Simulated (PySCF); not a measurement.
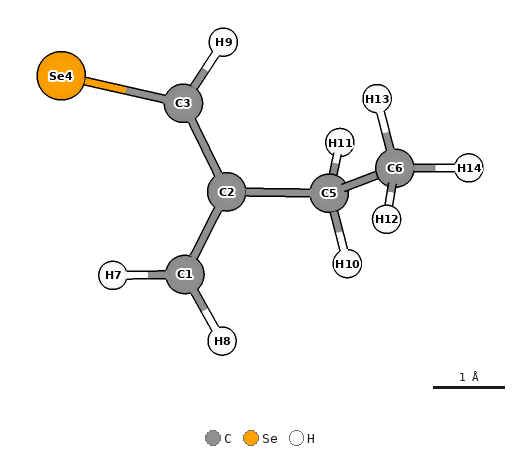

**Figure 1.** The structure as given in the input (ball-and-stick view, seen on its broad side; atoms are numbered from 1 in the order of the input).

# C5H8Se (charge −1): EPR calculation

C5H8Se, charge −1, multiplicity 2, SMILES [CH2-][C](C=[Se])CC, computed with UKS B3LYP, def2-TZVP-core on Se, pcH-1 on C H, non-relativistic, mean-field spin-orbit, GIAO (PySCF 2.14.0).

It belongs to a series of runs on one base structure; here: electron added.

**Output**
```
UKS, coarse grid
  cycle   1  E = -2596.85993539  |g| = 1.46e+00
  cycle   2  E = -2596.84555546  |g| = 6.13e-01
  cycle   3  E = -2596.86301997  |g| = 4.62e-01
  cycle   4  E = -2596.96131317  |g| = 1.46e-01
  cycle   5  E = -2596.97458197  |g| = 3.85e-02
  cycle   6  E = -2596.97513074  |g| = 1.13e-02
  cycle   7  E = -2596.97519734  |g| = 7.56e-03
  cycle   8  E = -2596.97522791  |g| = 1.42e-03
  cycle   9  E = -2596.97523007  |g| = 1.00e-03
  cycle  10  E = -2596.97523114  |g| = 4.61e-04
UKS, final grid
  cycle   1  E = -2596.97524185  |g| = 5.16e-04
  cycle   2  E = -2596.97524172  |g| = 7.61e-04
  cycle   3  E = -2596.97524198  |g| = 5.31e-05
  cycle   4  E = -2596.97524199  |g| = 4.31e-05
  cycle   5  E = -2596.97524199  |g| = 2.11e-05
E = -2596.97524199 Eh   <S^2> = 0.7635 (exact 0.7500)
g shifts (ppm)      1          2          3
  rmc          -162       -162       -162
  gc            -12         37         39
  oz_so       -1295      25294      61453
  total       -1469      25172      61332
hyperfine (MHz)  atom isotope    a_iso     a_fc   dipolar eigenvalues
    0   13C      34.86      35.14    -35.22    -33.56     68.77
    1   13C     -32.22     -32.02    -13.06      4.38      8.68
    2   13C      45.32      43.15    -37.77    -37.00     74.76
    3  77Se      -5.53     -11.38   -124.82   -107.01    231.83
    4   13C       2.23       2.24     -0.83      0.04      0.79
    5   13C      -3.90      -3.90     -1.12      0.04      1.08
    6    1H     -28.30     -28.26    -14.40     -0.15     14.55
    7    1H     -28.14     -28.05    -17.85      0.62     17.23
    8    1H     -28.52     -28.97    -17.72     -1.53     19.26
    9    1H      -2.82      -2.83     -1.78     -0.92      2.70
   10    1H      -2.30      -2.32     -2.04     -1.56      3.59
   11    1H       0.82       0.81     -1.66     -0.59      2.25
   12    1H       2.27       2.27     -1.95     -1.12      3.06
   13    1H      -0.36      -0.37     -0.84     -0.53      1.37
```

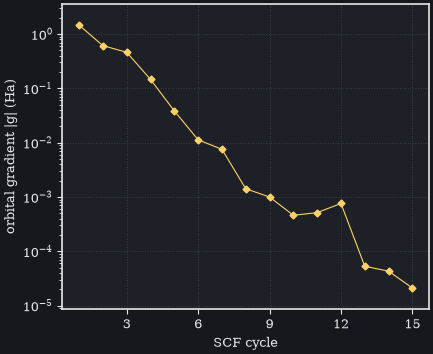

**Figure 2.** Convergence of the self-consistent field: orbital gradient |g| against the SCF cycle. All cycles printed in the log are drawn one after another.

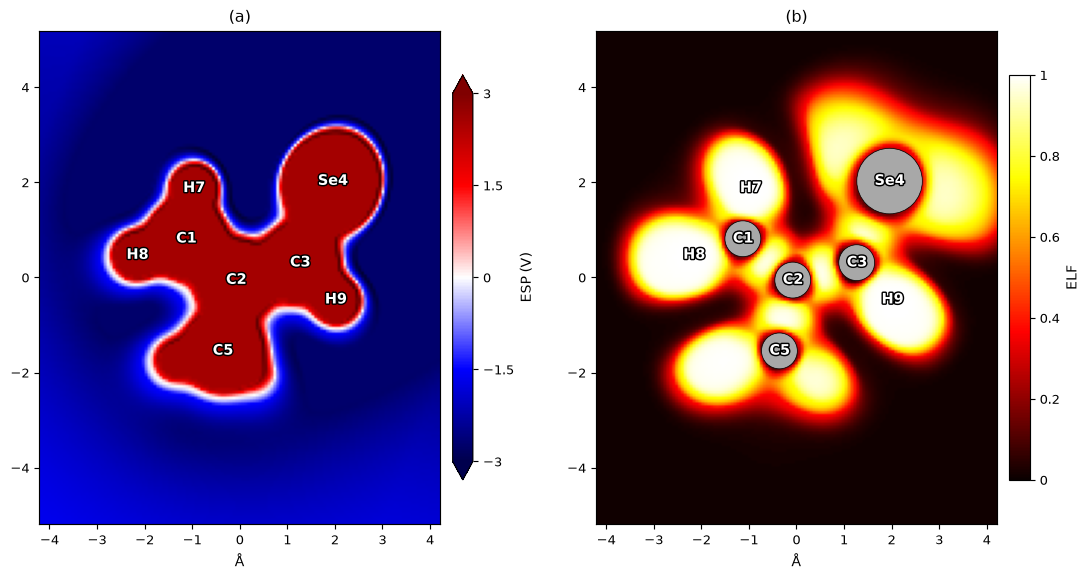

**Figure 3.** (a) molecular electrostatic potential; (b) ELF on the plane of atoms C2, C3 and H9. Grey discs, where drawn, cover atomic cores. The section cuts through C, Se and H sites. C–Se (1.85 Å): the ELF peaks at about 0.90 between the atoms, as expected for localised, shared-pair bonding.

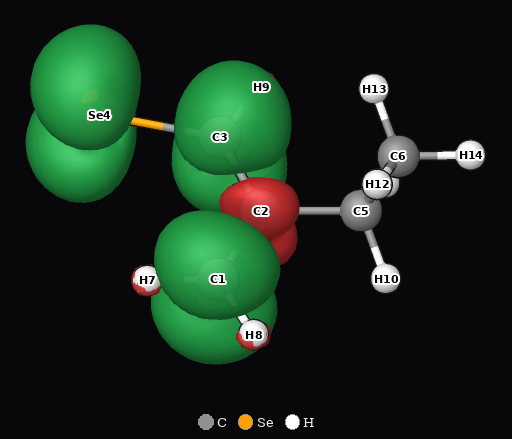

**Figure 4.** Isosurfaces of the spin density at +0.015 (green) and −0.015 e/Å³ (red), seen at a tilt. The unpaired spin (1 electron) lies mostly on C1 (about 0.3), C3 (about 0.3) and Se4 (about 0.3), in electrons by Hirshfeld's partition.

This output came from the following input.

**Input file**
```
{"job": {"kind": "epr", "basis": "pcH-1"}, "charge": -1, "multiplicity": 2}
C      1.254293     1.244664    -0.485413
C      0.697891     0.029419    -0.224181
C      1.326411    -1.010675     0.457447
Se     3.031870    -1.008054     1.171694
C     -0.728993    -0.234342    -0.662503
C     -1.704965     0.023989     0.484309
H      2.255246     1.468277    -0.165605
H      0.717396     2.013146    -1.018976
H      0.790573    -1.942126     0.599949
H     -0.982451     0.416352    -1.504698
H     -0.832745    -1.271579    -0.995144
H     -1.634326     1.061012     0.807001
H     -1.457155    -0.611302     1.331908
H     -2.733721    -0.179254     0.182044
```

The first line tells a small driver script what to run in PySCF; the rest is the geometry in Å.

Launched with:
```bash
OMP_NUM_THREADS=1 python <driver script> task.json out
```

**Key numbers**

- outcome: converged
- total energy: −2596.975242 hartree
- ⟨S²⟩: 0.764
- isotropic g: 2.0307
- hardware: 1 CPU thread, shared host
- wall time: 2.2 min
- peak memory: 1.2 GiB

Hardware used: one thread of Arm Neoverse V2. The machine was shared with other jobs.
